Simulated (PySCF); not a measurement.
```xyz
17
charge 0, multiplicity 1
C    -0.7762   -2.2214    0.7971
C     0.0227   -1.7658   -0.1752
Si   -0.0052    0.0058   -0.7856
C     1.5086    0.9225   -0.1688
C     2.3160    0.4535    0.7900
C    -1.5605    0.8635   -0.1873
C    -1.5661    1.7840    0.7841
H    -0.7384   -3.2587    1.1491
H    -1.5088   -1.5700    1.2877
H     0.7386   -2.4654   -0.6279
H     0.0046    0.0028   -2.2843
H     1.7420    1.9018   -0.6086
H     2.1344   -0.5161    1.2683
H     3.1909    1.0119    1.1423
H    -2.5201    0.5883   -0.6460
H    -2.4887    2.2651    1.1288
H    -0.6406    2.0977    1.2810
```

Work out the structure from the coordinates.

It has 17 atoms: 6 carbon, 10 hydrogen and 1 silicon (C6H10Si). As SMILES it reads `C=C[SiH](C=C)C=C`. It has no ring. Among its groups: alkene, Si–H bond. Coordination: 6 C trigonal planar; 1 Si tetrahedral.

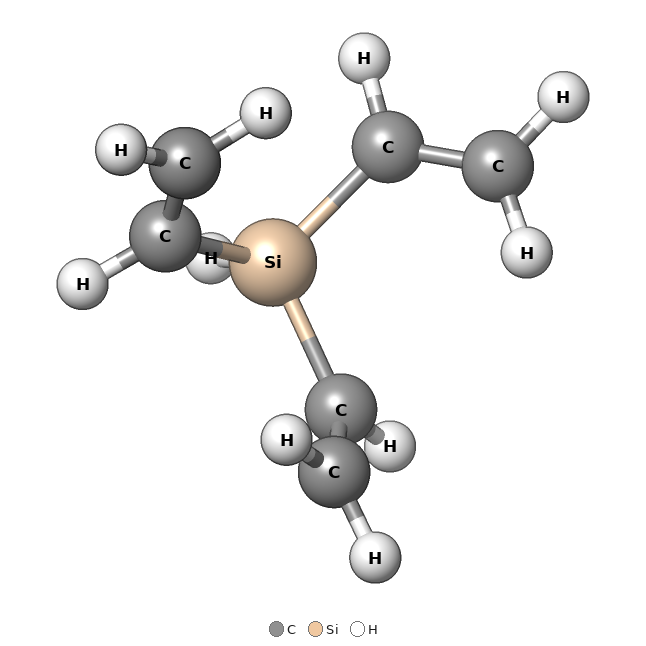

The picture comes from a calculation with PySCF.

The mPW1PW91/pcSseg-1 NMR shielding run behind this (17 atoms in its input) took 21 s (wall time) on one thread (processor not recorded).
